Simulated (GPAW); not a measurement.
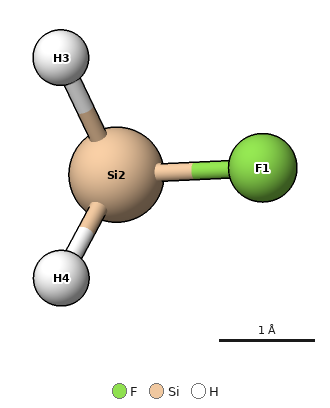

The structure as given in the input (ball-and-stick view, seen on its broad side; atoms are numbered from 1 in the order of the input). Bond lengths as drawn: F–Si 1.72 Å and H–Si 1.53 Å.

Calculation of the molecule and its ions, with input and output: SiH2F (charge −1)

SiH2F, charge −1, SMILES F[SiH2-], computed with vdW-DF-cx/real-space grid, RKS, scalar-relativistic datasets (GPAW 26.7.0).

The geometry comes from this level: GFN2-xTB.

## The input (fh2si.py)
```python
from ase import Atoms
from gpaw import GPAW
from gpaw.utilities.adjust_cell import adjust_cell

mol = Atoms(["F", "Si", "H", "H"],
    positions=[[  1.224230,   0.690850,  -0.383870],
               [ -0.114010,  -0.391590,  -0.440070],
               [ -1.185360,   0.658330,  -0.143280],
               [  0.075140,  -0.957590,   0.967210]])
adjust_cell(mol, 7.0, h=0.2)

energies = {}
for name, charge, unpaired in [("start", -1, 0), ("oxidised", 0, 1)]:
    mol.set_initial_magnetic_moments([unpaired / len(mol)] * len(mol))
    gpaw_calc = GPAW(mode="fd",
                     h=0.2,
                     xc={"name": "vdW-DF-cx", "backend": "libvdwxc"},
                     charge=charge,
                     occupations={"name": "methfessel-paxton", "width": 0.05, "fixmagmom": unpaired > 0},
                     maxiter=80,
                     symmetry="off",
                     txt="-")
    mol.calc = gpaw_calc
    energies[name] = mol.get_potential_energy()
    print(f'{name:10} {energies[name]:12.5f} eV')

ip = energies["oxidised"] - energies["start"]
print(f"Vertical IP = {ip:.3f} eV")
```

Launch command:
```bash
python3 fh2si.py
```

## The program's output
```
__  _  _
 | _ |_)|_||  |
 |__||  | ||/\| - 26.7.0

units:  Angstrom and eV
cores:  1
OpenMP: False

Versions:
  Python: 3.12.14
  ASE:    3.29.0
  Numpy:  2.5.5
  Scipy:  1.18.1
  Libxc:  7.0.0

Input parameters:
  mode=FD(),
  charge=-1,
  h=0.2,
  maxiter=80,
  occupations=Occupations(name='methfessel-paxton', width=0.05, fixmagmom=False),
  symmetry=Symmetry(point_group=False, time_reversal=False),
  xc=XC(name='vdW-DF-cx', backend='libvdwxc')

Diagonalizing LCAO Hamiltonian
Converting LCAO to fd mode
           .----------------------------------------.
          /|                                        |
         / |                                        |
        /  |                                        |
       /   |                                        |
      /    |                                        |
     /     |                                        |
    /      |                                        |
   /       |                                        |
  /        |                                        |
 *         |                                        |
 |         |                                        |
 |         |                                        |
 |         |                                        |
 |         |                                        |
 |         |            H H   F                     |
 |         |              Si                        |
 |         |                                        |
 |         |                                        |
 |         |                                        |
 |         .----------------------------------------.
 |        /                                        /
 |       /                                        /
 |      /                                        /
 |     /                                        /
 |    /                                        /
 |   /                                        /
 |  /                                        /
 | /                                        /
 |/                                        /
 *----------------------------------------*

Atoms  # Å, Bohr magnetons
|   | symbol |        x |        y |        z |    initial magnetic moments |
|---|--------|----------|----------|----------|-----------------------------|
| 0 |      F | 9.604795 | 8.824220 | 7.352560 | ( 0.0000,  0.0000,  0.0000) |
| 1 |     Si | 8.266555 | 7.741780 | 7.296360 | ( 0.0000,  0.0000,  0.0000) |
| 2 |      H | 7.195205 | 8.791700 | 7.593150 | ( 0.0000,  0.0000,  0.0000) |
| 3 |      H | 8.455705 | 7.175780 | 8.703640 | ( 0.0000,  0.0000,  0.0000) |

Unit cell  # Å
| periodic |         x |         y |         z |   lengths |    angles |
|----------|-----------|-----------|-----------|-----------|-----------|
|       no | 16.800000 |  0.000000 |  0.000000 | 16.800000 | 90.000000 |
|       no |  0.000000 | 16.000000 |  0.000000 | 16.000000 | 90.000000 |
|       no |  0.000000 |  0.000000 | 16.000000 | 16.000000 | 90.000000 |

Number of symmetries: 1
Symmetry operations  # r_c * U_cc + t_c -> r_c
|   | kind |            matrix            |
|---|------|------------------------------|
| 0 |  E   |  1, 0, 0,  0, 1, 0,  0, 0, 1 |

BZ-sampling:
  Number of BZ points: 1
  Number of IBZ points: 1

  Monkhorst-Pack size: [1, 1, 1]
  Monkhorst-Pack shift: [0, 0, 0]

K-points  # in reciprocal-cell coordinates
|   |                                coordinates |     weight |
|---|--------------------------------------------|------------|
| 0 | (  0.00000000,   0.00000000,   0.00000000) | 1.00000000 |

Uniform wave function grid shape: (np.int64(83), np.int64(79), np.int64(79))
Spin-components: 1 (collinear spins)
Bands:           10
Projectors:      16
Spin-degeneracy: 2
Datatype:        float64

  Storage: CPU
  Wave functions: 41_440_240 bytes (41_440_240 per core)

Parallelization:
  kpt:    1
  domain: 1
  band:   1

Density:
  Valence electrons: 13.0
  Components: 1
  Grid points: [84 80 80]
  Charge: -1.0  # |e|

Potential:
  Grid points: [84 80 80]

species:
  F:
    name:    Fluorine
    Z:       9.0
    valence: 7
    core:    2
    charge:  0.0  # [|e|]
    file:    F.PBE.gz
    compensation charges:
      type: gauss
      rc: 0.20  # [Å]
      lmax: 2
    cutoffs:
      filter: 1.14  # [Å]
      core: 0.74  # [Å]
    projectors
    | kind |    occ | energy [eV] | rcut [Å] |
    |------|--------|-------------|----------|
    |   2s |  2.000 |     -29.898 |    0.635 |
    |   2p |  5.000 |     -11.110 |    0.635 |
    |    s |        |      -2.687 |    0.635 |
    |    p |        |      16.102 |    0.635 |
    |    d |        |       0.000 |    0.635 |

    Using partial waves for F as LCAO basis

  Si:
    name:    Silicon
    Z:       14.0
    valence: 4
    core:    10
    charge:  0.0  # [|e|]
    file:    Si.PBE.gz
    compensation charges:
      type: gauss
      rc: 0.33  # [Å]
      lmax: 2
    cutoffs:
      filter: 1.86  # [Å]
      core: 2.06  # [Å]
    projectors
    | kind |    occ | energy [eV] | rcut [Å] |
    |------|--------|-------------|----------|
    |   3s |  2.000 |     -10.812 |    1.058 |
    |   3p |  2.000 |      -4.081 |    1.058 |
    |    s |        |      16.399 |    1.058 |
    |    p |        |      23.130 |    1.058 |
    |    d |        |       0.000 |    1.058 |

    Using partial waves for Si as LCAO basis

  H:
    name:    Hydrogen
    Z:       1.0
    valence: 1
    core:    0
    charge:  0.0  # [|e|]
    file:    H.PBE.gz
    compensation charges:
      type: gauss
      rc: 0.15  # [Å]
      lmax: 2
    cutoffs:
      filter: 0.85  # [Å]
      core: 0.53  # [Å]
    projectors
    | kind |    occ | energy [eV] | rcut [Å] |
    |------|--------|-------------|----------|
    |   1s |  1.000 |      -6.494 |    0.476 |
    |    s |        |      20.717 |    0.476 |
    |    p |        |       0.000 |    0.476 |

    Using partial waves for H as LCAO basis

Reference energy: -10625.405360  # eV

eigensolver:
  PPCG
  Converge bands: occupied
  niter=2

density mixing:
  MSR1-Mixer
  Pratt-step length: 0.05
  Maximum mixing coefficient: 0.75
  Old densities: 10
  SVD Regularization: 0.005
  Good broyden scale: 1.0
  Trust region scale: 1.0
  Backstep threshold: 4.0
  History deletion threshold: 6.0
  Fourier metric: weight=20.0, sigma=0.015

occupation numbers:
  Methfessel-Paxton:
    width: 0.0500  # eV
    order: 0

FastPoissonSolver using
    Stencil: 6*3+1=19 point O(h^6) finite-difference Laplacian
    FFT axes: []
    FST axes: [np.int64(1), np.int64(2), np.int64(0)]

xc functional:
  name: vdW-DF-cx with libvdwxc
  Mode: serial
  Semilocal: GGA_X_LV_RPW86+LDA_C_PW with 2 nearest neighbor stencil
  Local blocksize: 168 x 160 x 160
  PAW datasets: PBE
interpolation: tri-quintic # 5. degree polynomial

Initialization done in: 16.481 s

convergence criteria:
- Maximum [total energy] change in last 3 cyles: 0.0005 eV / valence electron
- Maximum integral of absolute [dens]ity change: 0.0001 electrons / valence electron
- Maximum integral of absolute [eigenst]ate change: 4e-08 eV^2 / valence electron
maximum number of iterations: 80

SCF iterations
|iter     |     time |      energy | eigst |  dens |
|---------|----------|-------------|-------|-------|
|iter:   1| 00:00:18 |   -7.182528 | +1.04 |       |
|iter:   2| 00:00:29 |   -7.216075 | -0.02 | -0.85 |
|iter:   3| 00:00:40 |   -6.905025 | +0.15 | -0.88 |
|iter:   4| 00:00:50 |   -6.875985 | -0.43 | -1.27 |
|iter:   5| 00:01:01 |   -6.884147 | -1.15 | -1.63 |
|iter:   6| 00:01:13 |   -6.886798 | -1.70 | -2.03 |
|iter:   7| 00:01:23 |   -6.888001c| -2.05 | -2.32 |
|iter:   8| 00:01:34 |   -6.888452c| -2.40 | -2.82 |
|iter:   9| 00:01:44 |   -6.888683c| -2.67 | -3.19 |
|iter:  10| 00:01:54 |   -6.888801c| -2.92 | -3.45 |
|iter:  11| 00:02:05 |   -6.888866c| -3.18 | -3.64 |
|iter:  12| 00:02:16 |   -6.888903c| -3.42 | -3.95 |
|iter:  13| 00:02:28 |   -6.888922c| -3.66 | -3.98 |
|iter:  14| 00:02:40 |   -6.888935c| -3.91 | -4.28c|
|iter:  15| 00:02:51 |   -6.888938c| -4.13 | -4.23c|
|iter:  16| 00:03:02 |   -6.888945c| -4.37 | -4.36c|
|iter:  17| 00:03:12 |   -6.888945c| -4.60 | -4.14c|
|iter:  18| 00:03:22 |   -6.888947c| -4.86 | -4.33c|
|iter:  19| 00:03:32 |   -6.888949c| -5.06 | -4.15c|
|iter:  20| 00:03:43 |   -6.888948c| -5.30 | -3.99 |
|iter:  21| 00:03:54 |   -6.888949c| -5.52 | -4.16c|
|iter:  22| 00:04:07 |   -6.888947c| -5.73 | -4.04c|
|iter:  23| 00:04:17 |   -6.888946c| -5.87 | -4.15c|
|iter:  24| 00:04:28 |   -6.888947c| -6.23 | -4.36c|
|iter:  25| 00:04:39 |   -6.888945c| -5.94 | -4.22c|
|iter:  26| 00:04:49 |   -6.888944c| -6.59 | -4.84c|
|iter:  27| 00:05:00 |   -6.888944c| -6.78 | -4.96c|
|iter:  28| 00:05:12 |   -6.888944c| -7.20 | -5.70c|
|iter:  29| 00:05:26 |   -6.888944c| -7.46c| -5.65c|

Converged in 29 steps
SCF loop duration: 309.348 s (10.667 s/step)
Energy contributions relative to reference atoms: (reference = -10625.405360)

Energy contributions:
  Kinetic:          19.690656
  Coulomb:         -17.528663
  Zero:              0.331284
  External:          0.000000
  Xc:               -9.382221
  Entropy:          -0.000000
  Spinorbit:         0.000000
  ----------------------------
  Free energy:      -6.888944
  Extrapolated:     -6.888944

dipole moment: (-8.462760, -7.845564, -7.219138)  # |e|*Ang

Fermi level: 2.017
Eigenvalues  # (at kpt = [0.000, 0.000, 0.000])
| band index |      eig [eV] | occ [0-2] |
|------------|---------------|-----------|
|          0 |       -22.540 |     2.000 |
|          1 |        -6.976 |     2.000 |
|          2 |        -4.308 |     2.000 |
|          3 |        -4.078 |     2.000 |
|          4 |        -3.617 |     2.000 |
|          5 |        -1.767 |     2.000 |
|          6 |         1.022 |     2.000 |
|          7 |         2.245 |     0.000 |
|          8 |         2.510 |     0.000 |
|          9 |         2.746 |     0.000 |

Gap: 1.223 eV
Transition (v -> c):
  (s=0, k=0, n=6, [0.00, 0.00, 0.00]) -> (s=0, k=0, n=7, [0.00, 0.00, 0.00])
No difference between direct/indirect transitions
vacuum-level: 0.000  # V
start          -6.88894 eV
  __  _  _
 | _ |_)|_||  |
 |__||  | ||/\| - 26.7.0

units:  Angstrom and eV
cores:  1
OpenMP: False

Versions:
  Python: 3.12.14
  ASE:    3.29.0
  Numpy:  2.5.5
  Scipy:  1.18.1
  Libxc:  7.0.0

Input parameters:
  mode=FD(),
  charge=0.0,
  h=0.2,
  maxiter=80,
  occupations=Occupations(name='methfessel-paxton', width=0.05, fixmagmom=True),
  symmetry=Symmetry(point_group=False, time_reversal=False),
  xc=XC(name='vdW-DF-cx', backend='libvdwxc')

Diagonalizing LCAO Hamiltonian
Converting LCAO to fd mode
           .----------------------------------------.
          /|                                        |
         / |                                        |
        /  |                                        |
       /   |                                        |
      /    |                                        |
     /     |                                        |
    /      |                                        |
   /       |                                        |
  /        |                                        |
 *         |                                        |
 |         |                                        |
 |         |                                        |
 |         |                                        |
 |         |                                        |
 |         |            H H   F                     |
 |         |              Si                        |
 |         |                                        |
 |         |                                        |
 |         |                                        |
 |         .----------------------------------------.
 |        /                                        /
 |       /                                        /
 |      /                                        /
 |     /                                        /
 |    /                                        /
 |   /                                        /
 |  /                                        /
 | /                                        /
 |/                                        /
 *----------------------------------------*

Atoms  # Å, Bohr magnetons
|   | symbol |        x |        y |        z |    initial magnetic moments |
|---|--------|----------|----------|----------|-----------------------------|
| 0 |      F | 9.604795 | 8.824220 | 7.352560 | ( 0.0000,  0.0000,  0.2500) |
| 1 |     Si | 8.266555 | 7.741780 | 7.296360 | ( 0.0000,  0.0000,  0.2500) |
| 2 |      H | 7.195205 | 8.791700 | 7.593150 | ( 0.0000,  0.0000,  0.2500) |
| 3 |      H | 8.455705 | 7.175780 | 8.703640 | ( 0.0000,  0.0000,  0.2500) |

Unit cell  # Å
| periodic |         x |         y |         z |   lengths |    angles |
|----------|-----------|-----------|-----------|-----------|-----------|
|       no | 16.800000 |  0.000000 |  0.000000 | 16.800000 | 90.000000 |
|       no |  0.000000 | 16.000000 |  0.000000 | 16.000000 | 90.000000 |
|       no |  0.000000 |  0.000000 | 16.000000 | 16.000000 | 90.000000 |

Number of symmetries: 1
Symmetry operations  # r_c * U_cc + t_c -> r_c
|   | kind |            matrix            |
|---|------|------------------------------|
| 0 |  E   |  1, 0, 0,  0, 1, 0,  0, 0, 1 |

BZ-sampling:
  Number of BZ points: 1
  Number of IBZ points: 1

  Monkhorst-Pack size: [1, 1, 1]
  Monkhorst-Pack shift: [0, 0, 0]

K-points  # in reciprocal-cell coordinates
|   |                                coordinates |     weight |
|---|--------------------------------------------|------------|
| 0 | (  0.00000000,   0.00000000,   0.00000000) | 1.00000000 |

Uniform wave function grid shape: (np.int64(83), np.int64(79), np.int64(79))
Spin-components: 2 (collinear spins)
Bands:           10
Projectors:      16
Spin-degeneracy: 1
Datatype:        float64

  Storage: CPU
  Wave functions: 82_880_480 bytes (82_880_480 per core)

Parallelization:
  kpt:    1
  domain: 1
  band:   1

Density:
  Valence electrons: 13.0
  Components: 2
  Grid points: [84 80 80]
  Charge: 0.0  # |e|

Potential:
  Grid points: [84 80 80]

species:
  F:
    name:    Fluorine
    Z:       9.0
    valence: 7
    core:    2
    charge:  0.0  # [|e|]
    file:    F.PBE.gz
    compensation charges:
      type: gauss
      rc: 0.20  # [Å]
      lmax: 2
    cutoffs:
      filter: 1.14  # [Å]
      core: 0.74  # [Å]
    projectors
    | kind |    occ | energy [eV] | rcut [Å] |
    |------|--------|-------------|----------|
    |   2s |  2.000 |     -29.898 |    0.635 |
    |   2p |  5.000 |     -11.110 |    0.635 |
    |    s |        |      -2.687 |    0.635 |
    |    p |        |      16.102 |    0.635 |
    |    d |        |       0.000 |    0.635 |

    Using partial waves for F as LCAO basis

  Si:
    name:    Silicon
    Z:       14.0
    valence: 4
    core:    10
    charge:  0.0  # [|e|]
    file:    Si.PBE.gz
    compensation charges:
      type: gauss
      rc: 0.33  # [Å]
      lmax: 2
    cutoffs:
      filter: 1.86  # [Å]
      core: 2.06  # [Å]
    projectors
    | kind |    occ | energy [eV] | rcut [Å] |
    |------|--------|-------------|----------|
    |   3s |  2.000 |     -10.812 |    1.058 |
    |   3p |  2.000 |      -4.081 |    1.058 |
    |    s |        |      16.399 |    1.058 |
    |    p |        |      23.130 |    1.058 |
    |    d |        |       0.000 |    1.058 |

    Using partial waves for Si as LCAO basis

  H:
    name:    Hydrogen
    Z:       1.0
    valence: 1
    core:    0
    charge:  0.0  # [|e|]
    file:    H.PBE.gz
    compensation charges:
      type: gauss
      rc: 0.15  # [Å]
      lmax: 2
    cutoffs:
      filter: 0.85  # [Å]
      core: 0.53  # [Å]
    projectors
    | kind |    occ | energy [eV] | rcut [Å] |
    |------|--------|-------------|----------|
    |   1s |  1.000 |      -6.494 |    0.476 |
    |    s |        |      20.717 |    0.476 |
    |    p |        |       0.000 |    0.476 |

    Using partial waves for H as LCAO basis

Reference energy: -10625.405360  # eV

eigensolver:
  PPCG
  Converge bands: occupied
  niter=2

density mixing:
  MSR1-Mixer
  Pratt-step length: 0.05
  Maximum mixing coefficient: 0.75
  Old densities: 10
  SVD Regularization: 0.005
  Good broyden scale: 1.0
  Trust region scale: 1.0
  Backstep threshold: 4.0
  History deletion threshold: 6.0
  Fourier metric: weight=20.0, sigma=0.015

occupation numbers:
  Fixed magnetic moment: 1.000
  Methfessel-Paxton:
    width: 0.0500  # eV
    order: 0

FastPoissonSolver using
    Stencil: 6*3+1=19 point O(h^6) finite-difference Laplacian
    FFT axes: []
    FST axes: [np.int64(1), np.int64(2), np.int64(0)]

xc functional:
  name: vdW-DF-cx with libvdwxc
  Mode: serial
  Semilocal: GGA_X_LV_RPW86+LDA_C_PW with 2 nearest neighbor stencil
  Local blocksize: 168 x 160 x 160
  PAW datasets: PBE
interpolation: tri-quintic # 5. degree polynomial

Initialization done in: 18.727 s

convergence criteria:
- Maximum [total energy] change in last 3 cyles: 0.0005 eV / valence electron
- Maximum integral of absolute [dens]ity change: 0.0001 electrons / valence electron
- Maximum integral of absolute [eigenst]ate change: 4e-08 eV^2 / valence electron
maximum number of iterations: 80

SCF iterations
|iter     |     time |      energy | eigst |  dens |  magmom |
|---------|----------|-------------|-------|-------|---------|
|iter:   1| 00:05:48 |   -6.014528 | +0.94 |       |  +0.9969|
|iter:   2| 00:06:04 |   -5.823052 | -0.19 | -0.58 |  +0.9971|
|iter:   3| 00:06:21 |   -5.058514 | +0.23 | -0.61 |  +0.9988|
|iter:   4| 00:06:37 |   -5.105764 | -0.65 | -1.10 |  +0.9995|
|iter:   5| 00:06:54 |   -5.127454 | -1.14 | -1.43 |  +0.9999|
|iter:   6| 00:07:11 |   -5.130511 | -1.88 | -1.90 |  +1.0000|
|iter:   7| 00:07:28 |   -5.132024c| -2.55 | -2.20 |  +1.0000|
|iter:   8| 00:07:46 |   -5.132145c| -3.10 | -2.77 |  +1.0000|
|iter:   9| 00:08:04 |   -5.132158c| -4.04 | -3.26 |  +1.0000|
|iter:  10| 00:08:22 |   -5.132161c| -4.54 | -3.56 |  +1.0000|
|iter:  11| 00:08:41 |   -5.132162c| -5.41 | -4.04c|  +1.0000|
|iter:  12| 00:08:59 |   -5.132162c| -6.06 | -4.50c|  +1.0000|
|iter:  13| 00:09:17 |   -5.132162c| -6.81 | -5.03c|  +1.0000|
|iter:  14| 00:09:36 |   -5.132162c| -7.54c| -5.40c|  +1.0000|

Converged in 14 steps
SCF loop duration: 231.557 s (16.540 s/step)
Energy contributions relative to reference atoms: (reference = -10625.405360)

Energy contributions:
  Kinetic:          12.354491
  Coulomb:         -14.351929
  Zero:              0.331254
  External:          0.000000
  Xc:               -3.465978
  Entropy:           0.000000
  Spinorbit:         0.000000
  ----------------------------
  Free energy:      -5.132162
  Extrapolated:     -5.132162

dipole moment: (-0.286283, -0.296353, -0.105907)  # |e|*Ang

Total magnetic moment: (0.000000, 0.000000, 1.000000)

Local magnetic moments
|        x |        y |        z |
|----------|----------|----------|
| 0.000000 | 0.000000 | 0.054052 |  # F    0
| 0.000000 | 0.000000 | 0.294941 |  # Si   1
| 0.000000 | 0.000000 | 0.025982 |  # H    2
| 0.000000 | 0.000000 | 0.026027 |  # H    3

Fermi levels: -3.438, -6.191
Eigenvalues  # (at kpt = [0.000, 0.000, 0.000])
| band index |      eig [eV] | occ [0-1] |      eig [eV] | occ [0-1] |
|------------|---------------|-----------|---------------|-----------|
|          0 |       -28.557 |     1.000 |       -28.438 |     1.000 |
|          1 |       -13.502 |     1.000 |       -13.065 |     1.000 |
|          2 |       -10.500 |     1.000 |       -10.258 |     1.000 |
|          3 |       -10.046 |     1.000 |        -9.932 |     1.000 |
|          4 |        -9.749 |     1.000 |        -9.455 |     1.000 |
|          5 |        -8.019 |     1.000 |        -7.783 |     1.000 |
|          6 |        -6.382 |     1.000 |        -4.597 |     0.000 |
|          7 |        -1.843 |     0.000 |        -1.395 |     0.000 |
|          8 |        -0.663 |     0.000 |        -0.576 |     0.000 |
|          9 |        -0.643 |     0.000 |        -0.100 |     0.000 |

Gap: 2.754 eV
Transition (v -> c):
  (s=1, k=0, n=6, [0.00, 0.00, 0.00]) -> (s=0, k=0, n=7, [0.00, 0.00, 0.00])
No difference between direct/indirect transitions
vacuum-level: 0.000  # V
oxidised       -5.13216 eV
Vertical IP = 1.757 eV
```

## Key numbers

- outcome: converged
- ionisation energy: 1.76 eV
- hardware: 1 thread of Intel Xeon @ 2.70GHz, 189 GiB of memory available, shared host
- wall time: 9.6 min
- peak memory: 4.3 GiB

## Remarks

Settings chosen away from the usual ones: smear set to methfessel-paxton; width set to 0.05; vacuum set to 7.0 (from 5.0).
